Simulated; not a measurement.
ZnSe$_{2}$: single-point calculation

- system: ZnSe$_{2}$ (6 atoms in the cell)
- method: DFT PBE, scalar-relativistic, plane waves, PAW, no spin polarisation

The structure was made by a generator, so it may or may not be a known phase. Figures and captions count atoms from 1; the log counts them from 0 in places.

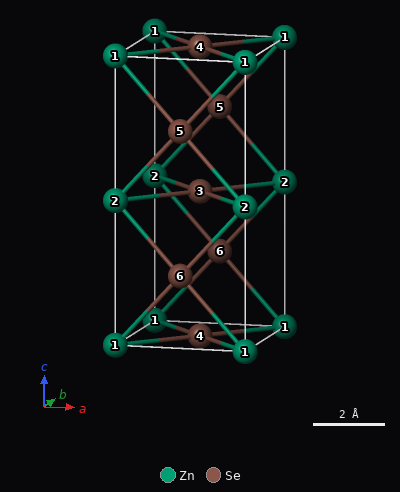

*The structure (ball-and-stick view of the cell of the calculation, seen slightly off an axis; atoms are numbered from 1 in the order of the input).*

**Key numbers**

| quantity | value |
| --- | --- |
| outcome | converged |
| space group (tolerance 0.01 Å) | P4/mmm (123) |
| electrons treated | 88 |
| free energy | −28514.0748 eV |
| Fermi energy | 8.789 eV |
| gap on the k-point mesh | none (metallic) |
| pressure | −0.06 GPa |
| largest force (length of the vector) | under 0.001 eV/Å |
| hardware | 1 thread of Intel Xeon (Granite Rapids), 176 GiB of memory available, shared host |
| wall time | 8.1 s |
| peak memory | 0.55 GiB |

**Input**
```yaml
crystal:
  lattice:
    - [0.0, 0.0, -3.8091917812]
    - [0.0, -4.1556873751, 0.0]
    - [-8.3113747502, 0.0, 0.0]
  atoms:
    - { symbol: Zn, position: [1.0, 0.0, 1.0] }
    - { symbol: Zn, position: [1.0, 0.0, 0.5] }
    - { symbol: Se, position: [0.5, 0.5, 0.5] }
    - { symbol: Se, position: [0.5, 0.5, 1.0] }
    - { symbol: Se, position: [0.5, 1.0, 0.75] }
    - { symbol: Se, position: [0.5, 1.0, 0.25] }
basis:
  ecutwfc: 420
kpoints:
  mp_grid: { grid: [6, 6, 4] }
hamiltonian:
  xc: pbe
scf:
  occupations: { method: gaussian, width: 0.2 }
  lower_state_search: "off"
output:
  forces: true
  stress: true
  eigenvalues: true
```

Run as:
```bash
dft run input.yaml --threads 1 --pin off --max-ram 2560MiB --backend cpu --events-out ev --progress --plain --runs-dir out
```

**What the program printed**
```
Engine: dft, x86_64-unknown-linux-gnu
Pseudopotentials: kind: paw
Pseudopotential: Zn, paw, valence charge 12, recommended cutoff 420 eV (normal), Zn.paw
Pseudopotential: Se, paw, valence charge 16, recommended cutoff 420 eV (normal), Se.paw
Functional definition: PBE
  parameter kappa = 0.804
  parameter beta = 0.06672455060314922
  exchange = pbe_x(kappa = kappa, mu = beta*pi^2/3)
  correlation = pbe_c(beta = beta)
Crystal: 6 atoms, lattice volume = 131.567 Å³
Basis set: ecut = 420 eV, 2607 PW (Γ), exchange–correlation on 54×60×120 points (8 copies of the dense FFT grid, shifted against one another)
Bands: 53, of which v1, the nominal top of the filled ones, is band 44 counted from 1 (43 counted from 0)
Symmetry: 16 space group operations
Space group: P4/mmm (ITA 123), of the structure as read, at distance tolerance 5.1e-5 Å
k-points: 48 of 144
Non-local potential: Zn, projectors of the file, l = 0: 2, l = 1: 2, l = 2: 3, l = 3: 1
Non-local potential: Se, projectors of the file, l = 0: 2, l = 1: 2, l = 2: 3, l = 3: 1
PAW form: soft (Blöchl's): semilocal exchange-correlation on the pseudo side does not see the compensation charge
PAW one-centre angular grid: Zn, 590 points (default); XC on 64 Gauss nodes
PAW one-centre angular grid: Se, 590 points (default); XC on 64 Gauss nodes
Initial density: superposition of atomic densities (neutral atoms: chi_scale 0, normalization atom), corrected by the library's trained network
Initial wavefunctions: pseudopotential atomic-orbital guess
Functional: x = pbe(κ = 0.804, μ = 0.2195149727645171), c = pbe(β = 0.06672455060314922)
SCF iter   1: F=—  HF=-28514.076718 eV  |F-HF|=—  |Δ(HF+E_count)|=         —  Δρ=2.27e-3  dr2=7.18e-3  ethr=1.77e-3  ⟨swp⟩=7.8  Hψ=9339  notcnv=0
preconditioner: auto → LDOS  [metal: Δε(μ)=0.049 eV  Ē_g=10.149 eV  σ=0.200 eV  W_gap=0.14  n_scr=38 (ndim 8)  ℏωp=22.4 eV  f_vac=0.072  D(μ)=1.73/eV (n_scr^D=6)  β→1.0]
SCF iter   2: F=—  HF=-28514.077027 eV  |F-HF|=—  |Δ(HF+E_count)|=   3.09e-4  Δρ=2.36e-3  dr2=4.48e-3  ethr=8.16e-6  ⟨swp⟩=2.0  Hψ=4095  notcnv=0
SCF iter   3: F=—  HF=-28514.075657 eV  |F-HF|=—  |Δ(HF+E_count)|=   1.37e-3  Δρ=1.36e-3  dr2=1.47e-3  ethr=5.09e-6  ⟨swp⟩=2.0  Hψ=3386  notcnv=0
SCF iter   4: F=—  HF=-28514.074820 eV  |F-HF|=—  |Δ(HF+E_count)|=   8.37e-4  Δρ=3.13e-4  dr2=7.82e-5  ethr=1.67e-6  ⟨swp⟩=2.0  Hψ=3263  notcnv=0
SCF iter   5: F=—  HF=-28514.074776 eV  |F-HF|=—  |Δ(HF+E_count)|=   4.39e-5  Δρ=4.10e-5  dr2=1.58e-6  ethr=8.89e-8  ⟨swp⟩=2.0  Hψ=3311  notcnv=0
SCF iter   6: F=-28514.074805 eV  HF=-28514.074805 eV  |F-HF|=1.93e-8  |Δ(HF+E_count)|=   2.88e-5  Δρ=4.14e-6  dr2=1.73e-8  ethr=1.14e-10  ⟨swp⟩=7.9  Hψ=13087  notcnv=0
SCF 1 converged in 6 iterations: F = -28514.074805 eV  dr2 = 1.73e-8
  greatest PAW one-centre occupation: 1.000 electrons in one spin orbital (limit 2), on the Se atom at site 5 (counted from 0), in its partial waves of l = 2
SCF converged after 6 iterations
Free energy (F): -28514.074805 eV
Harris-Foulkes:  -28514.074805 eV  (|F-HF|=1.93e-8)
Internal energy: -28514.040065 eV  (E = F + TS)
E sigma→0 (E₀):  -28514.057435 eV
Entropy (-TS):   -0.034740 eV (-5.790 meV/atom)
Fermi energy:    8.788981 eV
--- Per-component energies (eV) ---
  E_band       = -1463.475827
  E_kinetic    = 729.123996
  E_local      = -12925.758474  (includes V_loc(G=0)·N_el)
  E_nonlocal   = -1146.870512
  E_hartree    = 6150.655019
  E_xc         = -687.121582
  E_vxc        = -491.161926  (∫ρ·V_xc dr)
  E_paw        = -11307.190674  (= ΣΔE_a)
  E_vpaw       = 69.897105  (= ΣTr[D̂ρ^β])
  E_aug_tail   = -0.003162  (compensation charges beyond the density's cutoff)
  E_ewald      = -9326.874676
  E_smearing   = -0.034740  (= −TS)
  E_closure    = 0.000000  (closes the sum)
  Σ components = -28514.074805   (vs F -28514.074805, Δ=0.00e0)
--- Forces (eV/Å), atoms counted from 1 ---
  atom   1  Zn     0.00000000     0.00000000     0.00000000
  atom   2  Zn     0.00000000     0.00000000     0.00000000
  atom   3  Se     0.00000000    -0.00000000     0.00000000
  atom   4  Se     0.00000000     0.00000000     0.00000000
  atom   5  Se     0.00000000     0.00000000     0.00000000
  atom   6  Se     0.00000000     0.00000000     0.00000000
  max |Σ_I F_I| component: 1.77e-30 eV/Å
--- Stress (GPa, compression-positive) ---
        0.047298       0.000000       0.000000
        0.000000      -0.163360      -0.000000
        0.000000       0.000000      -0.051894
  P = ⅓ Tr σ = -0.0560 GPa (-0.560 kbar)
--- Band table (eV; the first three rows and the last of 48) ---
  k-point 0: bands = ["-39.4432", "-39.4422", "-39.4410", "-39.4368", "-39.4250", "-39.4241", "-39.4211", "-39.4145", "-39.3449", "-39.3448", "-39.3274", "-39.3271", "-39.3138", "-39.3135", "-39.2986", "-39.2985", "-39.2915", "-39.2904", "-39.2740", "-39.2730", "-6.2528", "-4.8341", "-4.5921", "-2.5793", "1.5235", "1.5774", "1.6376", "1.7030", "1.7044", "1.7074", "1.7223", "1.7695", "1.7939", "1.8962", "4.1153", "4.1174", "4.8964", "5.6325", "5.6557", "6.7228", "6.7428", "6.9669", "7.5065", "7.7507", "9.0314", "9.9151", "9.9153", "10.7780", "12.1208", "12.2303", "15.8092", "16.5693", "16.6117"]
  k-point 1: bands = ["-39.4424", "-39.4420", "-39.4412", "-39.4380", "-39.4249", "-39.4242", "-39.4198", "-39.4153", "-39.3449", "-39.3448", "-39.3274", "-39.3272", "-39.3137", "-39.3135", "-39.2985", "-39.2985", "-39.2913", "-39.2906", "-39.2738", "-39.2731", "-6.1497", "-5.3617", "-3.9805", "-2.7717", "1.5379", "1.5946", "1.6249", "1.6834", "1.7049", "1.7070", "1.7285", "1.7618", "1.7931", "1.8529", "4.1855", "4.2452", "4.7058", "5.1830", "5.7786", "6.6114", "7.0533", "7.3732", "7.6645", "8.1101", "8.9217", "9.4512", "9.6838", "10.2719", "12.4234", "12.8875", "15.1194", "15.7862", "15.9366"]
  k-point 2: bands = ["-39.4416", "-39.4416", "-39.4404", "-39.4404", "-39.4245", "-39.4245", "-39.4173", "-39.4173", "-39.3449", "-39.3449", "-39.3273", "-39.3273", "-39.3136", "-39.3136", "-39.2985", "-39.2985", "-39.2910", "-39.2910", "-39.2735", "-39.2735", "-5.8460", "-5.8460", "-3.2886", "-3.2886", "1.5811", "1.5811", "1.6377", "1.6377", "1.7059", "1.7059", "1.7444", "1.7444", "1.8030", "1.8030", "4.3964", "4.3964", "4.6164", "4.6164", "6.1227", "6.1227", "7.6112", "7.6112", "8.4399", "8.4399", "8.5967", "8.5967", "9.6558", "9.6558", "13.2600", "13.2600", "14.4423", "14.4423", "16.3819"]
  k-point 47: bands = ["-39.4410", "-39.4410", "-39.4369", "-39.4369", "-39.4249", "-39.4249", "-39.4212", "-39.4212", "-39.3451", "-39.3451", "-39.3271", "-39.3271", "-39.3141", "-39.3141", "-39.2985", "-39.2985", "-39.2897", "-39.2897", "-39.2733", "-39.2733", "-4.2100", "-4.2100", "-4.1697", "-4.1697", "1.5486", "1.5486", "1.6762", "1.6762", "1.7430", "1.7430", "1.7977", "1.7977", "1.9132", "1.9132", "3.5593", "3.5593", "3.8991", "3.8991", "4.5596", "4.5596", "4.6099", "4.6099", "8.3208", "8.3208", "9.5518", "9.5518", "10.0616", "10.0616", "13.2214", "13.2214", "16.2256", "16.2256", "17.1291"]
```
